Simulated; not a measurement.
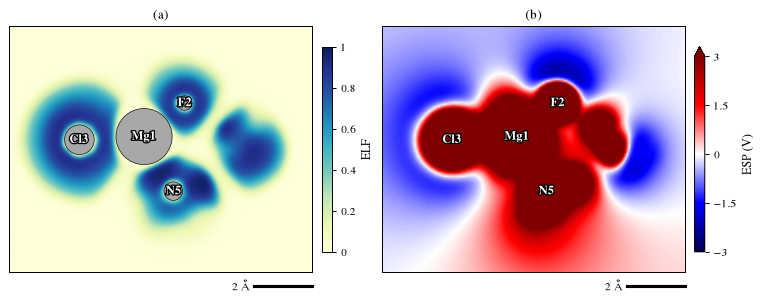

The picture shows: ClFH$_{3}$MgN···H$_{2}$O. (a) electron localisation function; (b) electrostatic potential on the plane of atoms F2, Mg1 and Cl3. Grey discs cover the atomic cores in the ELF map.

Computed with RKS B3LYP-D4/def2-SVP.

```yaml
atoms:
  - { symbol: Mg, position_ang: [-1.1526, -0.4141, -1.0277] }
  - { symbol: F, position_ang: [-0.1943, 0.9742, -1.6777] }
  - { symbol: Cl, position_ang: [-3.0044, -1.6044, -1.3437] }
  - { symbol: H, position_ang: [0.6372, -0.1487, 0.8113] }
  - { symbol: N, position_ang: [0.0116, -0.9724, 0.6650] }
  - { symbol: H, position_ang: [0.9615, 1.4175, -0.5445] }
  - { symbol: O, position_ang: [1.4221, 1.4101, 0.3315] }
  - { symbol: H, position_ang: [0.6116, -1.7919, 0.5395] }
  - { symbol: H, position_ang: [-0.5127, -1.1417, 1.5268] }
  - { symbol: H, position_ang: [1.2200, 2.2714, 0.7193] }
```

Describe what can be read from this map.

Answer. The plane passes through Mg, F, Cl and N nuclei. Mg–F (1.81 Å): the ELF peaks at about 0.85 in the valence shell of F, 0.5 Å from its nucleus, and is about 0.15 at the midpoint (a closed-shell, largely ionic contact). Mg–N (2.13 Å): the ELF peaks at about 0.95 in the valence shell of N, 0.7 Å from its nucleus, and falls to about 0.05 next to Mg (a closed-shell, largely ionic contact). Mg–Cl (2.22 Å): the ELF peaks at about 0.85 in the valence shell of Cl, 0.9 Å from its nucleus, and falls to about 0.05 next to Mg; an ionic contact with no shared pair. The ELF also peaks beside O7, away from the bonds: lone-pair regions. Outside the dense part of the complex the potential is most negative (−2.2 V) near F2.

Time and hardware: the B3LYP-D4/def2-SVP relaxation behind this (10 atoms in its input) took 68 s (wall time) on 2 threads of Arm Neoverse V1, with a peak memory of 0.21 GiB. The command was `dft run input.yaml --threads 2 --pin off --max-ram 3072MiB --backend cpu --events-out ev --progress --plain --runs-dir out`. The host was shared with other jobs. The program was a development build.
